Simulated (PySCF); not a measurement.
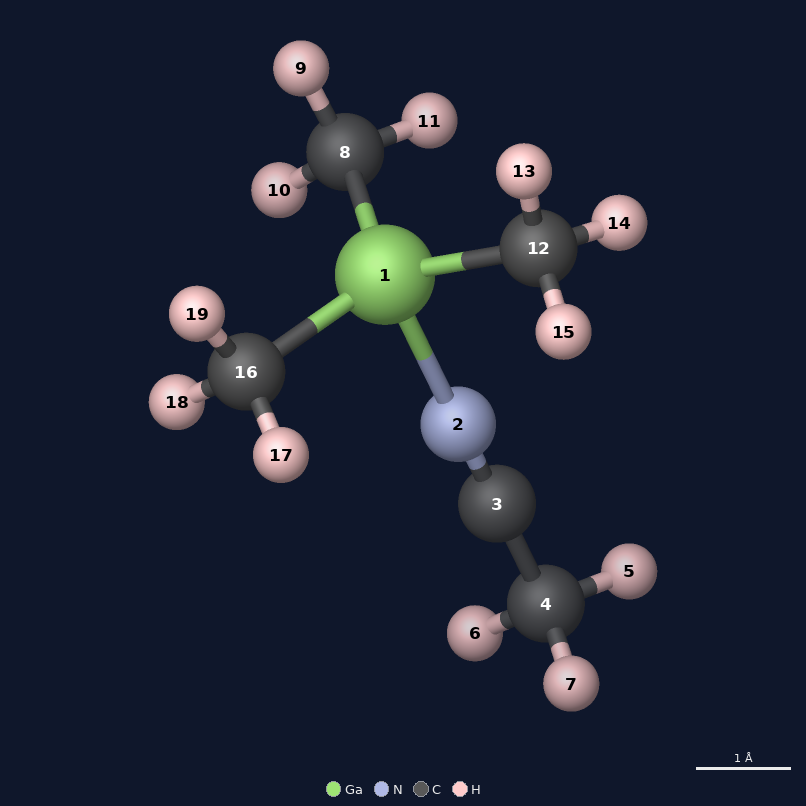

Numbered structure. The computed structure is the end point of a PBE0-D3(BJ)/def2-SVP optimisation. No frequency run is at hand to confirm it as a minimum.

### Describe the coordination of atom 1.

Ga1 has 4 neighbours (N2 at 2.21, C8 at 1.99, C12 at 1.99, C16 at 1.99 Å); the arrangement is tetrahedral.

### Describe the coordination of atom 8.

C8 has 4 neighbours (Ga1 at 1.99, H9 at 1.10, H10 at 1.10, H11 at 1.10 Å); the arrangement is tetrahedral.

### What is the geometry at C3?

C3 has 2 neighbours (N2 at 1.15, C4 at 1.45 Å); the arrangement is linear.

### What is the geometry at N2?

N2 has 2 neighbours (Ga1 at 2.21, C3 at 1.15 Å); the arrangement is linear.

Time and hardware: the PBE0-D3(BJ)/def2-SVP geometry optimisation behind this took 1.9 min of wall time on one thread of Arm Neoverse V2. Shared host.
